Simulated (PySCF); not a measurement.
**Atomic calculation, with input and output: Hg²⁺**

System: Hg²⁺, configuration 1s2 2s2 2p6 3s2 3p6 3d10 4s2 4p6 4d10 4f14 5s2 5p6 5d9 6p1, multiplicity 3.
Method: unrestricted PBE, aug-cc-pwCVTZ-PP with ECP60, scalar-relativistic core potential (PySCF).

## Key numbers

| quantity | value |
| --- | --- |
| outcome | converged |
| total energy (valence electrons, under a core potential) | −151.937353 hartree |
| ⟨S²⟩ | 2.001 |
| ⟨L²⟩ | 8.02 |
| SCF iterations | 6 |
| hardware | 1 CPU thread, shared host |
| CPU time | 43 s (integrals apart) |

## Notes

The driver held the occupations shell by shell, and empty s levels lie below the filled 6p. This is not the ground configuration of the species. ⟨L²⟩ departs from that of the intended term, so the determinant mixes terms. Caveats: unstable response matrix: no polarizability.

## Input file
```python
from pyscf import gto, scf, dft, mp, cc
mol = gto.M(atom="Hg 0 0 0", charge=2, spin=2, symmetry="D2h",
            basis="aug-cc-pwCVTZ-PP",
            ecp="aug-cc-pwCVTZ-PP")
mf = dft.UKS(mol, xc="PBE")
mf.irrep_nelec = {'Ag': (3, 2), 'B1g': (1, 1), 'B2g': (1, 1), 'B3g': (1, 1), 'B1u': (2, 1), 'B2u': (1, 1), 'B3u': (1, 1)}
mf.kernel()
```

The script is an equivalent of what the driver set up; the driver started from orbitals of its own, so the log can be shorter than this script's would be, and it computed the properties (radii, ⟨L²⟩, response) afterwards. It held the occupations shell by shell, which the script's counts by irreducible representation don't always enforce.

## The program's output (extracts)
```
damping factor = 0
level_shift factor = 0
DIIS = <class 'pyscf.scf.diis.CDIIS'>
diis_start_cycle = 1
diis_space = 10
diis_damp = 0
SCF conv_tol = 1e-09
SCF conv_tol_grad = None
number electrons alpha = 10  beta = 8
XC functionals = PBE
    J. P. Perdew, K. Burke, and M. Ernzerhof.,  Phys. Rev. Lett. 77, 3865 (1996)
    J. P. Perdew, K. Burke, and M. Ernzerhof.,  Phys. Rev. Lett. 78, 1396 (1997)
    J. P. Perdew, K. Burke, and M. Ernzerhof.,  Phys. Rev. Lett. 77, 3865 (1996)
    J. P. Perdew, K. Burke, and M. Ernzerhof.,  Phys. Rev. Lett. 78, 1396 (1997)
cycle= 1 E= -151.937013815444  delta_E= -0.0124  |g|= 0.0384  |ddm|= 0.345
cycle= 2 E= -151.937200001609  delta_E= -0.000186  |g|= 0.0259  |ddm|= 0.0495
cycle= 3 E= -151.937350443158  delta_E= -0.00015  |g|= 0.00381  |ddm|= 0.0148
cycle= 4 E= -151.937353441431  delta_E= -3e-06  |g|= 0.000242  |ddm|= 0.00285
cycle= 5 E= -151.937353455509  delta_E= -1.41e-08  |g|= 3.59e-05  |ddm|= 0.000192
cycle= 6 E= -151.937353455897  delta_E= -3.88e-10  |g|= 1.09e-06  |ddm|= 4.35e-05
converged SCF energy = -151.937353455897  <S^2> = 2.0005469  2S+1 = 3.0003646
```

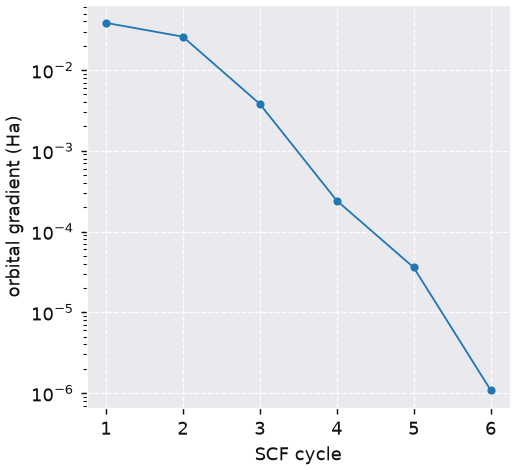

*Convergence: orbital gradient against the SCF cycle.*

The residual falls at every step. It goes from 0.038 to 1.1×10⁻⁶ in 6 steps.

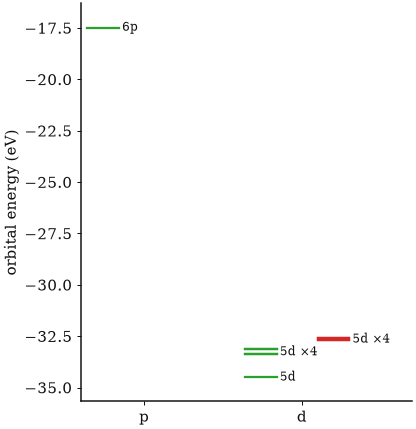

*Orbital energies of the mean field, from the top down to −34.5 eV, by angular momentum, α spin at the left of each column and β at the right; ×n counts the orbitals under one label. Empty levels that the record names by l alone aren't drawn.*

The highest filled orbital is 6p α at −17.5 eV, the lowest empty one d β at −32.0 eV.

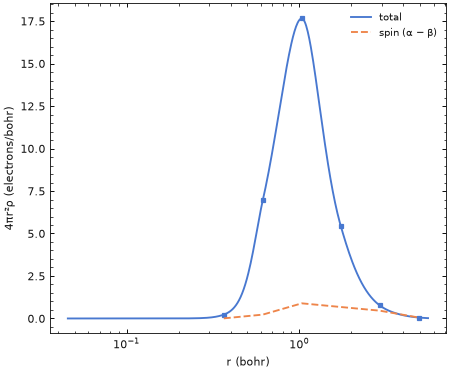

*Spherically averaged radial density 4πr²ρ of the mean field (valence electrons alone, under a core potential) and its spin part; markers are the stored points, which are sparse, and the line is a monotone interpolation between them.*

The largest stored value is 17.7 electrons/bohr at r = 1.0 bohr. Root-mean-square radii of the shells: 5s 0.966, 5p 1.11, 5d 1.52, 6p 3.07 bohr.
